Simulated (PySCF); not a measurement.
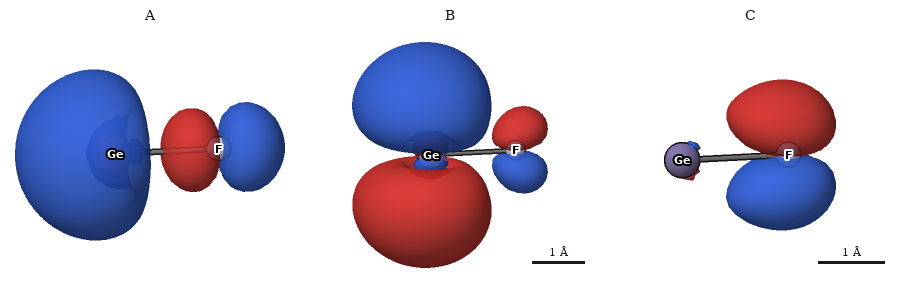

GeF (charge +1). Three frontier orbitals, each drawn at the value that holds 80 % of its norm (blue and red are the two phases), in no order; of a degenerate pair one member is drawn.

All numbers below come from PBE0/def2-TZVPPD, non-relativistic Hamiltonian with scalar-relativistic core potentials where named, at a bond length of 1.680 Å (PySCF 2.14.0).

Question: Name the orbitals and rank them from lowest to highest energy.

Answer: Orbital C: π, occupied, −19.35 eV; mainly on F (95 %).
Orbital A: σ, occupied, −17.80 eV; shared between the atoms (Ge 70 %, F 30 %).
Orbital B: π, empty, −9.90 eV; mainly on Ge (95 %).
